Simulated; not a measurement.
**Dielectric function and optical constants of Ba2HgN2 (model structure)**

Wanted: where Ba2HgN2 (model structure) starts to absorb, how strongly, and its refractive index. The cell was made here by substitution or stacking, whether or not such a phase is known. It was built so: All Zn replaced by Hg in the I4/mmm structure of Ba2ZnN2.

Program: an electronic-structure code. Level of theory: DFT, PBE, plane-wave PAW, default files, scalar-relativistic, independent-particle optical response without local fields. Results are calculated unless marked as measured.

## 1. The structure

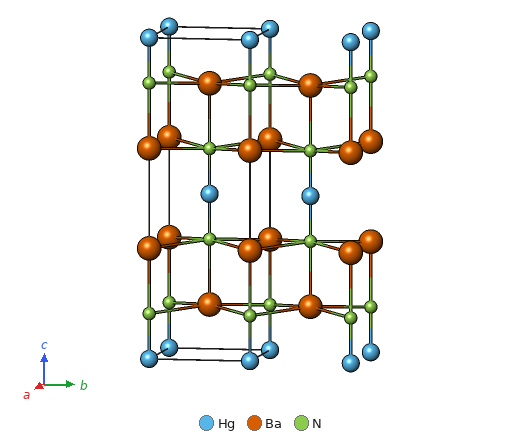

The starting structure, seen slightly off an axis (mercury blue, barium orange, nitrogen green). 1×2×1 cells are drawn. This picture shows the conventional cell, with its axes. Some periodic images of atoms are drawn too.

## 2. Relaxation

The structure was built or cut out here, so it is relaxed before any spectrum is computed.

This step: DFT, PBE, plane-wave PAW, default files, scalar-relativistic, relaxation.

Contents of input.yaml:

```yaml
crystal:
  lattice:
    - [-2.10292219, 2.10292219, 6.61215058]
    - [2.10292219, -2.10292219, 6.61215058]
    - [2.10292219, 2.10292219, -6.61215058]
  atoms:
    - { symbol: Hg, position: [0.0, 0.0, 0.0] }
    - { symbol: Ba, position: [0.6557, 0.6557, 0.0] }
    - { symbol: Ba, position: [0.3443, 0.3443, 0.0] }
    - { symbol: "N", position: [0.8589, 0.8589, 0.0] }
    - { symbol: "N", position: [0.1411, 0.1411, 0.0] }
kpoints:
  mp_grid: { grid: [8, 8, 8] }
scf:
  occupations: { method: fermi_dirac, width: 0.05 }
hamiltonian:
  xc: pbe
  pseudopotentials: { kind: paw }
output:
  forces: true
  stress: true
relax:
  f_tol: 0.02
  max_steps: 50
  cell: {}
```

On the command line:

```
$ dft run input.yaml --threads 4 --pin off --max-ram 8192MiB --backend cpu --events-out ev --progress --plain --runs-dir out
```

Numbers of over 12 decimals in the logs are rounded to 6 here.

The log of the run:

```text
basis.fft_grid_basis auto: the FFT boxes are laid along the combinations [[1, 0, 1], [0, 1, 1], [0, 0, 1]] of the cell's own vectors, 4.206, 4.206 and 7.250 Å long. The dense box has 30×30×50 points. Along the cell's own vectors, as sized, it would have 50×50×50, 2.78 times as many. Of the 16 symmetry operations that the crystal satisfies within crystal.symmetry.tolerance (time reversal apart; of a slab, those that k [...]
Engine: dft, x86_64-unknown-linux-gnu
Pseudopotentials: kind: paw
Pseudopotential: Hg, paw, valence charge 20, recommended cutoff 420 eV (normal), Hg.paw
Pseudopotential: Ba, paw, valence charge 10, recommended cutoff 420 eV (normal), Ba.paw
Pseudopotential: N, paw, valence charge 5, recommended cutoff 420 eV (normal), N.paw
Functional definition: PBE
  parameter kappa = 0.804
  parameter beta = 0.066725
  exchange = pbe_x(kappa = kappa, mu = beta*pi^2/3)
  correlation = pbe_c(beta = beta)
Crystal: 5 atoms, lattice volume = 116.963 Å³
Basis set: ecut = 420 eV, 2251 PW (Γ), FFT grids on a1+a3, a2+a3, a3, exchange–correlation on 60×60×100 points (8 copies of the dense FFT grid, shifted against one another)
Bands: 30, of which v1, the nominal top of the filled ones, is band 25 counted from 1 (24 counted from 0)
Symmetry: 16 space group operations
Space group: I4/mmm (ITA 139), of the structure as read, at distance tolerance 4.9e-5 Å
k-points: 59 of 512
Non-local potential: Hg, projectors of the file, l = 0: 3, l = 1: 2, l = 2: 2, l = 3: 1
Non-local potential: Ba, projectors of the file, l = 0: 3, l = 1: 2, l = 2: 2, l = 3: 2
Non-local potential: N, projectors of the file, l = 0: 2, l = 1: 2, l = 2: 1
PAW form: soft (Blöchl's): semilocal exchange-correlation on the pseudo side does not see the compensation charge
PAW one-centre angular grid: Hg, 590 points (default); XC on 64 Gauss nodes
PAW one-centre angular grid: Ba, 194 points (default); XC on 64 Gauss nodes
PAW one-centre angular grid: N, 110 points (default); XC on 64 Gauss nodes
Initial density: superposition of atomic densities (neutral atoms: chi_scale 0, normalization atom), corrected by the library's trained network
Initial wavefunctions: pseudopotential atomic-orbital guess
Functional: x = pbe(κ = 0.804, μ = 0.219515), c = pbe(β = 0.066725)
SCF iter   1: F=—  HF=-26481.239811 eV  |F-HF|=—  |Δ(HF+E_count)|=         —  Δρ=3.58e-3  dr2=1.57e-2  ethr=1.77e-3  ⟨swp⟩=7.5  Hψ=9108  notcnv=0
preconditioner: auto → Resta (q_TF=auto, 2.368 Å⁻¹)  ε∞=4.8  [insulator: Δε(μ)=0.166 eV  Ē_g=10.820 eV  σ=0.050 eV  W_gap=0.65  n_scr=32 (ndim 8)  ℏωp=21.2 eV  f_vac=0.000  D(μ)=0.37/eV (n_scr^D=0)  ε∞_Penn≈4.8]
SCF iter   2: F=—  HF=-26481.237944 eV  |F-HF|=—  |Δ(HF+E_count)|=   1.87e-3  Δρ=1.54e-3  dr2=3.02e-3  ethr=3.15e-5  ⟨swp⟩=2.3  Hψ=3700  notcnv=0
SCF iter   3: F=—  HF=-26481.237825 eV  |F-HF|=—  |Δ(HF+E_count)|=   1.19e-4  Δρ=3.78e-4  dr2=2.63e-4  ethr=6.04e-6  ⟨swp⟩=2.2  Hψ=2316  notcnv=0
SCF iter   4: F=—  HF=-26481.237880 eV  |F-HF|=—  |Δ(HF+E_count)|=   5.49e-5  Δρ=1.05e-4  dr2=1.82e-5  ethr=5.26e-7  ⟨swp⟩=2.1  Hψ=3171  notcnv=0
SCF iter   5: F=—  HF=-26481.237909 eV  |F-HF|=—  |Δ(HF+E_count)|=   2.88e-5  Δρ=4.28e-5  dr2=2.06e-6  ethr=3.65e-8  ⟨swp⟩=2.0  Hψ=3204  notcnv=0
SCF iter   6: F=-26481.237910 eV  HF=-26481.237910 eV  |F-HF|=9.92e-8  |Δ(HF+E_count)|=   1.34e-6  Δρ=7.55e-6  dr2=5.30e-8  ethr=2.00e-10  ⟨swp⟩=5.1  Hψ=8649  notcnv=0
SCF 1 converged in 6 iterations: F = -26481.237910 eV  dr2 = 5.30e-8
  greatest PAW one-centre occupation: 1.000 electrons in one spin orbital (limit 2), on the Hg atom at site 0 (counted from 0), in its partial waves of l = 0
relax step   1: F+E_penalty+E_count = -26481.23791009 eV  Δ(F+E_penalty+E_count) = +0.000e0 eV  max|allowed force component| = 4.844e0 eV/Å  Δτ_max = 0.0000 Å  P = +7.780 GPa  Ω = 116.963 Å³  (6 SCF iters, dr2 threshold 1.00e-7 eV, accepted)
Crystal: 5 atoms, lattice volume = 120.792 Å³
Basis set: ecut = 420 eV, 2367 PW (Γ), FFT grids on a1+a3, a2+a3, a3, exchange–correlation on 60×60×100 points (8 copies of the dense FFT grid, shifted against one another)
Initial density: handed on by an earlier stage of this run
Initial wavefunctions: those handed on with the density
iter 1 solved again at ethr=1.10e-3 eV; its pass at ethr=3.10e-3 eV (dr2=5.49e-1 eV) is discarded
SCF iter   1: F=—  HF=-26481.996337 eV  |F-HF|=—  |Δ(HF+E_count)|=         —  Δρ=1.42e-2  dr2=5.57e-1  ethr=1.10e-3  ⟨swp⟩=1.7  Hψ=10406  notcnv=0
preconditioner: auto → Resta (q_TF=auto, 2.355 Å⁻¹)  ε∞=4.8  [insulator: Δε(μ)=0.625 eV  Ē_g=10.699 eV  σ=0.050 eV  W_gap=1.00  n_scr=32 (ndim 8)  ℏωp=20.8 eV  f_vac=0.017  D(μ)=0.00/eV (n_scr^D=0)  ε∞_Penn≈4.8]
SCF iter   2: F=—  HF=-26481.876771 eV  |F-HF|=—  |Δ(HF+E_count)|=   1.20e-1  Δρ=6.26e-3  dr2=1.26e-1  ethr=1.10e-3  ⟨swp⟩=3.5  Hψ=3243  notcnv=0
SCF iter   3: F=—  HF=-26481.854498 eV  |F-HF|=—  |Δ(HF+E_count)|=   2.23e-2  Δρ=4.85e-3  dr2=3.16e-2  ethr=2.52e-4  ⟨swp⟩=3.1  Hψ=3542  notcnv=0
SCF iter   4: F=—  HF=-26481.848459 eV  |F-HF|=—  |Δ(HF+E_count)|=   6.04e-3  Δρ=1.14e-3  dr2=1.71e-3  ethr=6.33e-5  ⟨swp⟩=2.3  Hψ=3609  notcnv=0  defer=5
SCF iter   5: F=—  HF=-26481.848422 eV  |F-HF|=—  |Δ(HF+E_count)|=   3.69e-5  Δρ=2.42e-4  dr2=9.55e-5  ethr=3.42e-6  ⟨swp⟩=2.1  Hψ=2984  notcnv=0  defer=5
SCF iter   6: F=—  HF=-26481.848420 eV  |F-HF|=—  |Δ(HF+E_count)|=   1.85e-6  Δρ=8.31e-5  dr2=9.85e-6  ethr=1.91e-7  ⟨swp⟩=2.3  Hψ=3063  notcnv=0  defer=5
SCF iter   7: F=—  HF=-26481.848434 eV  |F-HF|=—  |Δ(HF+E_count)|=   1.33e-5  Δρ=1.95e-5  dr2=6.09e-7  ethr=1.97e-8  ⟨swp⟩=2.0  Hψ=3202  notcnv=0  defer=5
SCF iter   8: F=-26481.848435 eV  HF=-26481.848435 eV  |F-HF|=9.20e-8  |Δ(HF+E_count)|=   1.40e-6  Δρ=6.72e-6  dr2=7.25e-8  ethr=1.00e-9  ⟨swp⟩=5.8  Hψ=7266  notcnv=0
SCF 2 converged in 8 iterations: F = -26481.848435 eV  dr2 = 7.25e-8
relax step   2: F+E_penalty+E_count = -26481.84843518 eV  Δ(F+E_penalty+E_count) = -6.105e-1 eV  max|allowed force component| = 1.095e0 eV/Å  Δτ_max = 0.1902 Å  P = +3.297 GPa  Ω = 120.792 Å³  energy of the carried Pulay correction = -3.948e-3 eV  (8 SCF iters, dr2 threshold 5.00e-7 eV, accepted)
Crystal: 5 atoms, lattice volume = 119.659 Å³
Basis set: ecut = 420 eV, 2325 PW (Γ), FFT grids on a1+a3, a2+a3, a3, exchange–correlation on 60×60×100 points (8 copies of the dense FFT grid, shifted against one another)
SCF iter   1: F=—  HF=-26482.331605 eV  |F-HF|=—  |Δ(HF+E_count)|=         —  Δρ=2.79e-2  dr2=2.23e0  ethr=3.10e-3  ⟨swp⟩=7.7  Hψ=8033  notcnv=0
[...]
SCF iter   6: F=—  HF=-26481.977279 eV  |F-HF|=—  |Δ(HF+E_count)|=   1.55e-4  Δρ=1.17e-4  dr2=1.85e-5  ethr=8.92e-7  ⟨swp⟩=2.0  Hψ=3084  notcnv=0  defer=7
SCF iter   7: F=—  HF=-26481.977306 eV  |F-HF|=—  |Δ(HF+E_count)|=   2.68e-5  Δρ=2.96e-5  dr2=1.85e-6  ethr=3.69e-8  ⟨swp⟩=2.0  Hψ=3203  notcnv=0  defer=7
SCF iter   8: F=-26481.977307 eV  HF=-26481.977307 eV  |F-HF|=5.82e-8  |Δ(HF+E_count)|=   1.22e-6  Δρ=1.18e-5  dr2=2.02e-7  ethr=1.00e-9  ⟨swp⟩=6.2  Hψ=7902  notcnv=0
SCF 3 converged in 8 iterations: F = -26481.977307 eV  dr2 = 2.02e-7
relax step   3: F+E_penalty+E_count = -26481.97730705 eV  Δ(F+E_penalty+E_count) = -1.289e-1 eV  max|allowed force component| = 2.527e-1 eV/Å  Δτ_max = 0.1991 Å  P = +1.179 GPa  Ω = 119.659 Å³  energy of the carried Pulay correction = -2.793e-3 eV  (8 SCF iters, dr2 threshold 5.00e-7 eV, accepted)
[...]
relax step   4: F+E_penalty+E_count = -26482.03182506 eV  Δ(F+E_penalty+E_count) = -5.452e-2 eV  max|allowed force component| = 2.625e-1 eV/Å  Δτ_max = 0.0455 Å  P = +1.054 GPa  Ω = 119.385 Å³  energy of the carried Pulay correction = -2.512e-3 eV  (6 SCF iters, dr2 threshold 5.00e-7 eV, accepted)
[...]
relax step   5: F+E_penalty+E_count = -26482.04899256 eV  Δ(F+E_penalty+E_count) = -1.717e-2 eV  max|allowed force component| = 5.156e-2 eV/Å  Δτ_max = 0.0368 Å  P = -0.303 GPa  Ω = 122.858 Å³  energy of the carried Pulay correction = -6.025e-3 eV  (6 SCF iters, dr2 threshold 5.00e-7 eV, accepted)
[...]
relax step   6: F+E_penalty+E_count = -26482.05155742 eV  Δ(F+E_penalty+E_count) = -2.565e-3 eV  max|allowed force component| = 1.322e-2 eV/Å  Δτ_max = 0.0083 Å  P = -0.016 GPa  Ω = 121.938 Å³  energy of the carried Pulay correction = -5.105e-3 eV  (6 SCF iters, dr2 threshold 3.25e-7 eV, accepted)
[...]
relax step   7: F+E_penalty+E_count = -26482.05783838 eV  Δ(F+E_penalty+E_count) = -6.281e-3 eV  max|allowed force component| = 1.361e-2 eV/Å  Δτ_max = 0.0000 Å  P = +0.055 GPa  Ω = 121.938 Å³  stress off target by 1.01e-1 GPa  SCF on the basis re-selected at this cell (its energy is not comparable with the rows above)  (6 SCF iters)
[...]
relax step   8: F+E_penalty+E_count = -26482.05775809 eV  Δ(F+E_penalty+E_count) = +8.029e-5 eV  max|allowed force component| = 2.569e-3 eV/Å  Δτ_max = 0.0030 Å  P = -0.018 GPa  Ω = 122.098 Å³  energy of the carried Pulay correction = -1.467e-4 eV  (6 SCF iters, dr2 threshold 2.53e-8 eV, accepted)
iter 1 solved again at ethr=1.60e-7 eV; its pass at ethr=3.10e-3 eV (dr2=8.02e-5 eV) is discarded
SCF iter   1: F=—  HF=-26482.057955 eV  |F-HF|=—  |Δ(HF+E_count)|=         —  Δρ=6.28e-6  dr2=1.18e-8  ethr=1.60e-7  ⟨swp⟩=4.0  Hψ=14142  notcnv=0
eigensolver tolerance schedule: the retry pair's looser diagonalisation over-reported the residual by 6773.51 of it (diagonalisation noise at 0.54 of the residual, at the tolerance the schedule requests for it); recorded, not acted on — ethr = c·dr2/N_el stays at c = 1.0e-1
preconditioner: auto → Resta (q_TF=auto, 2.351 Å⁻¹)  ε∞=4.9  [insulator: Δε(μ)=0.281 eV  Ē_g=10.502 eV  σ=0.050 eV  W_gap=0.86  n_scr=32 (ndim 8)  ℏωp=20.7 eV  f_vac=0.006  D(μ)=0.05/eV (n_scr^D=0)  ε∞_Penn≈4.9]
SCF iter   2: F=—  HF=-26482.057902 eV  |F-HF|=—  |Δ(HF+E_count)|=   5.36e-5  Δρ=2.82e-6  dr2=1.75e-9  ethr=2.37e-11  ⟨swp⟩=4.2  Hψ=4859  notcnv=0
SCF iter   3: F=—  HF=-26482.057902 eV  |F-HF|=—  |Δ(HF+E_count)|=   4.82e-9  Δρ=8.59e-7  dr2=2.69e-10  ethr=3.50e-12  ⟨swp⟩=2.0  Hψ=3106  notcnv=0
iter 4 did not close the SCF: its close was put off for the readings that it lacked (scf_convergence_deferred on its scf_iter line)
SCF iter   4: F=-26482.057902 eV  HF=-26482.057902 eV  |F-HF|=4.37e-11  |Δ(HF+E_count)|=  7.09e-10  Δρ=1.29e-7  dr2=3.46e-11  ethr=1.00e-12  ⟨swp⟩=2.1  Hψ=2863  notcnv=0
iter 5 did not close the SCF: its close was put off for the readings that it lacked (scf_convergence_deferred on its scf_iter line)
SCF iter   5: F=-26482.057902 eV  HF=-26482.057902 eV  |F-HF|=3.64e-12  |Δ(HF+E_count)|=  5.46e-11  Δρ=6.04e-8  dr2=6.17e-12  ethr=1.00e-12  ⟨swp⟩=1.4  Hψ=1810  notcnv=0
iter 6 did not close the SCF: its close was put off for the readings that it lacked (scf_convergence_deferred on its scf_iter line)
SCF iter   6: F=-26482.057902 eV  HF=-26482.057902 eV  |F-HF|=1.09e-11  |Δ(HF+E_count)|=  1.09e-11  Δρ=1.31e-8  dr2=1.61e-13  ethr=1.00e-12  ⟨swp⟩=1.2  Hψ=1784  notcnv=0
iter 7 did not close the SCF: its close was put off for the readings that it lacked (scf_convergence_deferred on its scf_iter line)
SCF iter   7: F=-26482.057902 eV  HF=-26482.057902 eV  |F-HF|=3.64e-12  |Δ(HF+E_count)|=  3.64e-12  Δρ=3.28e-9  dr2=1.04e-14  ethr=1.00e-12  ⟨swp⟩=1.3  Hψ=1791  notcnv=0
SCF iter   8: F=-26482.057902 eV  HF=-26482.057902 eV  |F-HF|=7.28e-12  |Δ(HF+E_count)|=  7.28e-12  Δρ=1.05e-9  dr2=6.27e-16  ethr=1.00e-12  ⟨swp⟩=3.8  Hψ=4395  notcnv=0
SCF 9 converged in 8 iterations: F = -26482.057902 eV  dr2 = 6.27e-16
relax step   9: F+E_penalty+E_count = -26482.05790161 eV  Δ(F+E_penalty+E_count) = -1.435e-4 eV  max|allowed force component| = 2.627e-3 eV/Å  Δτ_max = 0.0000 Å  P = -0.018 GPa  Ω = 122.098 Å³  stress off target by 3.72e-2 GPa  SCF on the basis re-selected at this cell (its energy is not comparable with the rows above)  (8 SCF iters)
basis re-selected at this cell: Δ(F+E_penalty+E_count) = -1.435e-4 eV, ΔP = +0.001 GPa vs the last step (what re-selecting the basis moved, of the pressure what is left beyond the Pulay correction that the steps carried, after the strain that the cell walked since its last selection, with what the two solves' SCF thresholds leave and, on support functions, any second-order correction that the steps lacked; it is no m [...]
SCF converged after 8 iterations
Free energy (F): -26482.057902 eV
Harris-Foulkes:  -26482.057902 eV  (|F-HF|=7.28e-12)
Internal energy: -26482.057270 eV  (E = F + TS)
E sigma→0 (E₀):  -26482.057586 eV
Entropy (-TS):   -0.000632 eV (-0.126 meV/atom)
Fermi energy:    9.673942 eV
--- Per-component energies (eV) ---
  E_band       = -532.404103
  E_kinetic    = 1196.432302
  E_local      = -4561.746151  (includes V_loc(G=0)·N_el)
  E_nonlocal   = 275.938327
  E_hartree    = 1896.097106
  E_xc         = -678.345375
  E_vxc        = -688.331444  (∫ρ·V_xc dr)
  E_paw        = -20647.419438  (= ΣΔE_a)
  E_vpaw       = -546.892487  (= ΣTr[D̂ρ^β])
  E_aug_tail   = 0.001138  (compensation charges beyond the density's cutoff)
  E_ewald      = -3963.015178
  E_smearing   = -0.000632  (= −TS)
  E_closure    = 0.000000  (closes the sum)
  Σ components = -26482.057902   (vs F -26482.057902, Δ=0.00e0)
--- Forces (eV/Å), atoms counted from 1 ---
  atom   1  Hg    -0.00000000     0.00000000     0.00000000
  atom   2  Ba     0.00000000     0.00000000    -0.00161955
  atom   3  Ba     0.00000000     0.00000000     0.00161955
  atom   4  N      0.00000000     0.00000000    -0.00262678
  atom   5  N      0.00000000    -0.00000000     0.00262678
  max |Σ_I F_I| component: 4.23e-18 eV/Å
--- Stress (GPa, compression-positive) ---
       -0.008052      -0.000000       0.000000
       -0.000000      -0.008052      -0.000000
       -0.000000       0.000000      -0.037167
  P = ⅓ Tr σ = -0.0178 GPa (-0.178 kbar)
--- Relaxed structure (7 steps of the walk, 7 accepted, 2 SCFs on fresh bases) ---
  F+E_penalty+E_count = -26482.05790161 eV   max|allowed force component| = 2.627e-3 eV/Å   (the final SCF, on the basis selected at the relaxed cell)
  cell:  # Å, volume = 122.0984 Å³
    - [-2.113532, 2.113532, 6.833328]
    - [2.113532, -2.113532, 6.833328]
    - [2.113532, 2.113532, -6.833328]
  atoms:
    - { symbol: Hg, position: [1.1543571493040545e-18, 1.1543571493040545e-18, 0] }
    - { symbol: Ba, position: [0.660779, 0.660779, 0] }
    - { symbol: Ba, position: [0.339221, 0.339221, 0] }
    - { symbol: N, position: [0.848664, 0.848664, 0] }
    - { symbol: N, position: [0.151336, 0.151336, 0] }
```

The job ended after 13 s (4 threads of Intel Xeon 6975P-C (Granite Rapids), shared host; peak memory 0.62 GiB).

Step by step:

```csv
step,energy less that of the first step (eV),largest force component (eV/Å),pressure (GPa),volume (Å³)
1,0.0000,4.8442,7.78,116.96
2,-0.6105,1.0952,3.30,120.79
3,-0.7394,0.2527,1.18,119.66
4,-0.7939,0.2625,1.05,119.39
5,-0.8111,0.0516,-0.30,122.86
6,-0.8136,0.0132,-0.02,121.94
7*,-0.8199,0.0136,0.06,121.94
8,-0.8198,0.0026,-0.02,122.10
9*,-0.8200,0.0026,-0.02,122.10
```

Relaxation steps marked * repeat the geometry before them on a plane-wave basis chosen anew for their cell, so energy and pressure can jump there.

Forces are held to the 16 operations that the run works with; a distortion that breaks them can't arise in this run.

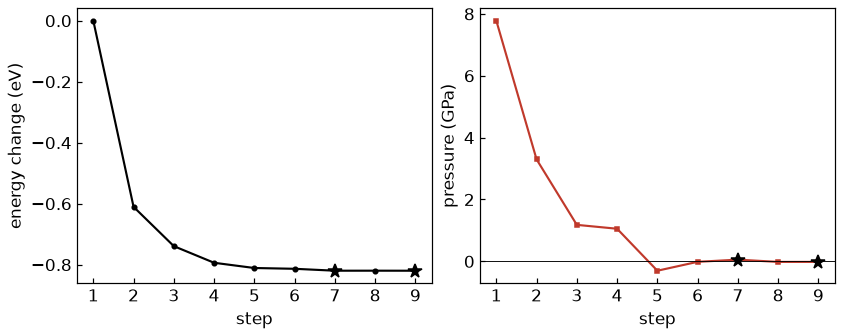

Energy and pressure along the relaxation. Stars mark steps on a basis chosen anew.

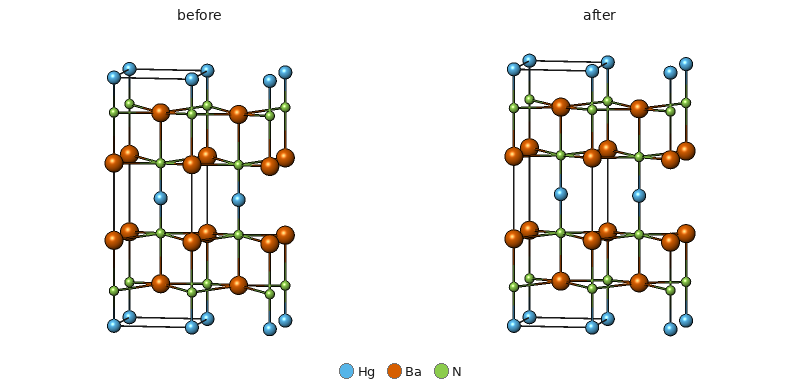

Before and after, at one scale.

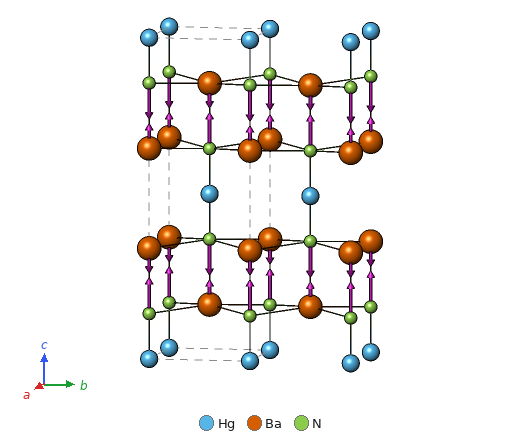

Displacements in the relaxation, exaggerated, measured against the changing cell; the longest in the cell stands for 0.14 Å. 1×2×1 conventional cells are drawn. Some periodic images of atoms are drawn too.

```csv
"conventional cell, symmetrised",before,after,change
a (Å),4.206,4.227,+0.5 %
b (Å),4.206,4.227,+0.5 %
c (Å),13.224,13.667,+3.3 %
volume (Å³/atom),23.39,24.42,+4.4 %
```

The atoms that moved most (Å, as changes of fractional coordinates times the final cell):

```csv
atom,dx,dy,dz,length
N4,0.000,0.000,-0.140,0.140
N5,0.000,0.000,0.140,0.140
Ba2,0.000,0.000,0.069,0.069
Ba3,0.000,0.000,-0.069,0.069
```

Final coordinates:

```xyz
5
Lattice="-2.1135 2.1135 6.8333 2.1135 -2.1135 6.8333 2.1135 2.1135 -6.8333" Properties=species:S:1:pos:R:3 pbc="T T T"
Hg    0.0000    0.0000    0.0000
Ba    0.0000    0.0000    9.0306
Ba    0.0000    0.0000    4.6360
N     0.0000    0.0000   11.5984
N     0.0000    0.0000    2.0683
```

The relaxation ends with a largest force component of 0.0026 eV/Å and a pressure of -0.02 GPa.

[end of part 1 of 2]

[Logs are printed without paths, hosts, clocks, repeated set-up lines and the standing remarks that a program may print on its own settings, such as how far it seeks lower states.]

[Hosts, paths, dates, database ids (printed as entryN), source tags and the programs' standing remarks are cut or masked in the printed files.]
